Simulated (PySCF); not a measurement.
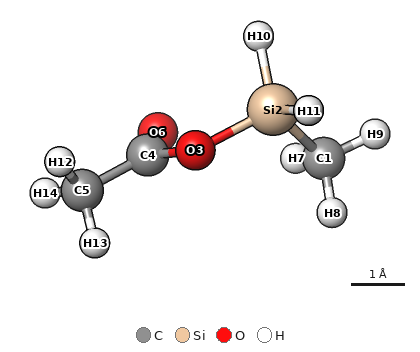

The input geometry of run 1 (ball-and-stick view, seen at an oblique angle; atoms are numbered from 1 in the order of the input). Bond lengths as drawn: C–C 1.50 Å, C–H 1.10 Å, C–O 1.21 to 1.34 Å, C–Si 1.86 Å, H–Si 1.49 Å and O–Si 1.72 Å.

## What a change does: excited-state calculation on C3H8O2Si

System: C3H8O2Si, SMILES C[SiH2]OC(C)=O.
Method of run 1: TDDFT PBE0/def2-TZVP, vertical, gas phase, core orbitals frozen in the response (PySCF 2.14.0).

The geometry comes from this level: PBE0-D3(BJ)/def2-SVP. Text and figures count atoms from 1; the logs count them from 0 in places.

**The input, run 1**
```
{"job": {"kind": "uv", "xc": "PBE0", "basis": "def2-TZVP"}, "charge": 0, "multiplicity": 1}
C     -1.998954     0.893904     0.721877
Si    -1.308673    -0.782953     0.298894
O      0.415612    -0.772330     0.290918
C      1.038721    -0.024661    -0.626269
C      2.531393    -0.122972    -0.538434
O      0.432387     0.645652    -1.425743
H     -1.740484     1.616067    -0.065428
H     -1.595887     1.251791     1.681513
H     -3.095717     0.840576     0.809465
H     -1.792585    -1.299038    -1.011265
H     -1.602879    -1.778142     1.367122
H      2.839812    -1.170761    -0.667308
H      2.863259     0.188557     0.462803
H      2.994699     0.506723    -1.305686
```

The first line tells a small driver script what to run in PySCF; the rest is the geometry in Å.

Command:
```bash
OMP_NUM_THREADS=1 python <driver script> task.json out
```

Hardware: 1 CPU thread, shared host.

**Output (run 1)**
```
coarse grid: 12016 points
cycle   1  E = -558.6644294281  dE =  6.418e-01  |g| = 9.758e-01  |ddm| = 2.721e+00
cycle   2  E = -558.3501103797  dE =  3.143e-01  |g| = 1.640e+00  |ddm| = 1.848e+00
cycle   3  E = -558.8264236329  dE = -4.763e-01  |g| = 2.707e-01  |ddm| = 1.415e+00
cycle   4  E = -558.8393857864  dE = -1.296e-02  |g| = 8.549e-02  |ddm| = 1.829e-01
cycle   5  E = -558.8404458881  dE = -1.060e-03  |g| = 2.993e-02  |ddm| = 5.491e-02
cycle   6  E = -558.8406324932  dE = -1.866e-04  |g| = 4.170e-03  |ddm| = 1.819e-02
cycle   7  E = -558.8406361407  dE = -3.648e-06  |g| = 9.840e-04  |ddm| = 3.516e-03
final grid: 110944 points
cycle   8  E = -558.8334965783  dE = -3.516e-05  |g| = 1.214e-02  |ddm| = 4.112e-02
cycle   9  E = -558.8334559027  dE =  4.068e-05  |g| = 1.924e-02  |ddm| = 1.640e-02
cycle  10  E = -558.8335230212  dE = -6.712e-05  |g| = 2.346e-03  |ddm| = 1.095e-02
cycle  11  E = -558.8335240237  dE = -1.002e-06  |g| = 4.762e-04  |ddm| = 1.458e-03
cycle  12  E = -558.8335240565  dE = -3.281e-08  |g| = 1.942e-04  |ddm| = 3.196e-04
cycle  13  E = -558.8335240641  dE = -7.592e-09  |g| = 2.429e-05  |ddm| = 1.202e-04
cycle  14  E = -558.8335240642  dE = -1.316e-10  |g| = 6.108e-06  |ddm| = 1.947e-05
converged SCF energy = -558.8335240642

Static polarisability (au): isotropic 66.751, principal 58.418 65.258 76.577

Singlet excitations
state   eV       nm        f      main configurations
  1   5.8110    213.4   0.00068   H->L 0.95
  2   7.5071    165.2   0.01379   H->L+1 0.80, H-1->L 0.15
  3   7.7935    159.1   0.08397   H-1->L 0.72, H->L+1 0.13
  4   7.9421    156.1   0.00798   H-2->L 0.68, H-4->L 0.17, H-1->L+1 0.10
  5   8.0997    153.1   0.01309   H-1->L+1 0.80
  6   8.1920    151.3   0.04267   H->L+2 0.93
  7   8.3801    148.0   0.00762   H-2->L+1 0.83, H-4->L 0.09
  8   8.5647    144.8   0.01279   H->L+3 0.56, H-3->L 0.28
  9   8.6122    144.0   0.01141   H-4->L 0.59, H-2->L 0.14, H->L+3 0.10
 10   8.8917    139.4   0.02452   H-3->L 0.41, H-1->L+2 0.28, H->L+3 0.18

Triplet excitations (Tamm-Dancoff, eV): 5.2742 6.1402 7.3858 7.6012
```

The input of run 2 differs as follows (lines with − go, lines with + come):
```diff
-"basis": "def2-TZVP"
+"basis": "6-31+G*"
```

Predict how the results change.

The total energy of run 2 is 84.8 kcal/mol higher, which measures the change of settings and not a stability. The LUMO goes from 0.06 to −0.05 eV. The strongest computed line goes from 7.79 to 7.66 eV (the strongest in each run, whichever transition that is). The number of SCF iterations is the same. The basis functions go from 240 to 128.

**Output (run 2)**
```
coarse grid: 12016 points
cycle   1  E = -558.5932576934  dE =  6.653e-01  |g| = 9.081e-01  |ddm| = 3.548e+00
cycle   2  E = -558.3043567599  dE =  2.889e-01  |g| = 1.530e+00  |ddm| = 2.452e+00
cycle   3  E = -558.7459268613  dE = -4.416e-01  |g| = 2.539e-01  |ddm| = 1.874e+00
cycle   4  E = -558.7582339782  dE = -1.231e-02  |g| = 7.275e-02  |ddm| = 2.750e-01
cycle   5  E = -558.7590653220  dE = -8.313e-04  |g| = 2.640e-02  |ddm| = 7.392e-02
cycle   6  E = -558.7592234699  dE = -1.581e-04  |g| = 3.278e-03  |ddm| = 2.743e-02
cycle   7  E = -558.7592258846  dE = -2.415e-06  |g| = 8.958e-04  |ddm| = 5.705e-03
final grid: 110944 points
cycle   8  E = -558.6984205241  dE = -4.883e-06  |g| = 1.152e-02  |ddm| = 6.528e-02
cycle   9  E = -558.6983807495  dE =  3.977e-05  |g| = 1.841e-02  |ddm| = 2.557e-02
cycle  10  E = -558.6984476225  dE = -6.687e-05  |g| = 2.261e-03  |ddm| = 1.699e-02
cycle  11  E = -558.6984486572  dE = -1.035e-06  |g| = 3.531e-04  |ddm| = 2.083e-03
cycle  12  E = -558.6984486807  dE = -2.351e-08  |g| = 8.485e-05  |ddm| = 3.797e-04
cycle  13  E = -558.6984486822  dE = -1.513e-09  |g| = 1.890e-05  |ddm| = 1.180e-04
cycle  14  E = -558.6984486823  dE = -9.004e-11  |g| = 5.283e-06  |ddm| = 4.369e-05
converged SCF energy = -558.6984486823

Static polarisability (au): isotropic 64.217, principal 56.303 64.089 72.258

Singlet excitations
state   eV       nm        f      main configurations
  1   5.8256    212.8   0.00079   H->L 0.75, H->L+2 0.23
  2   7.2097    172.0   0.03896   H->L+1 0.95
  3   7.4729    165.9   0.00024   H->L+2 0.72, H->L 0.24
  4   7.6611    161.8   0.07643   H-1->L 0.86
  5   7.8852    157.2   0.00054   H-1->L+1 0.71, H-2->L 0.09
  6   7.9506    155.9   0.00503   H-2->L 0.65, H-4->L 0.09, H-1->L+1 0.08
  7   8.0214    154.6   0.02017   H->L+3 0.83
  8   8.1590    152.0   0.01139   H->L+4 0.56, H-1->L+2 0.20
  9   8.2797    149.7   0.01149   H-2->L+1 0.56, H-2->L+2 0.21
 10   8.3147    149.1   0.01143   H-1->L+2 0.54, H->L+4 0.19

Triplet excitations (Tamm-Dancoff, eV): 5.2906 6.1509 7.0897 7.4284
```

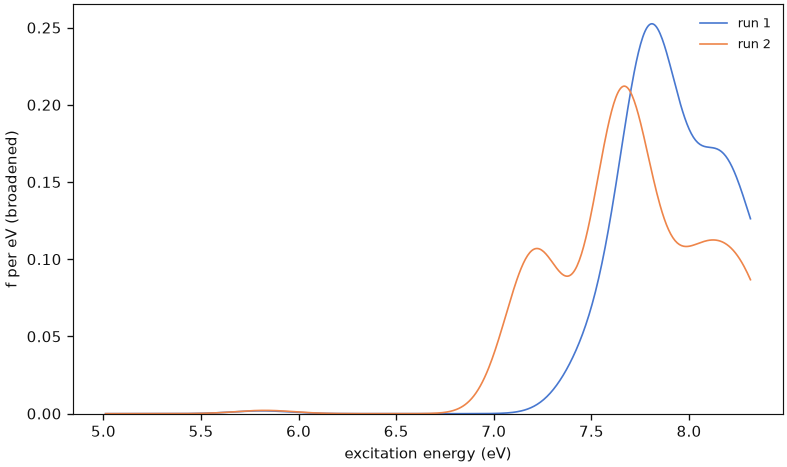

Absorption of the two runs from their computed states, each broadened by a Gaussian of 0.35 eV full width; the range ends where the shorter list of states ends.

**The two runs side by side**

| quantity | run 1 | run 2 |
| --- | --- | --- |
| outcome | converged | converged |
| total energy (hartree) | −558.833524 | −558.698449 |
| HOMO (eV) | −8.06 | −8.09 |
| LUMO (eV) | 0.06 | −0.05 |
| dipole moment (D) | 1.50 | 1.51 |
| lowest excitation (eV) | 5.81 | 5.83 |
| SCF iterations | 14 | 14 |
| strongest computed line (eV) | 7.79 | 7.66 |
| basis functions | 240 | 128 |
| wall time (shared host) | 41 s | 17 s |

Hardware for the timed runs behind this: one thread of Arm Neoverse V2. The machines were shared with other jobs.
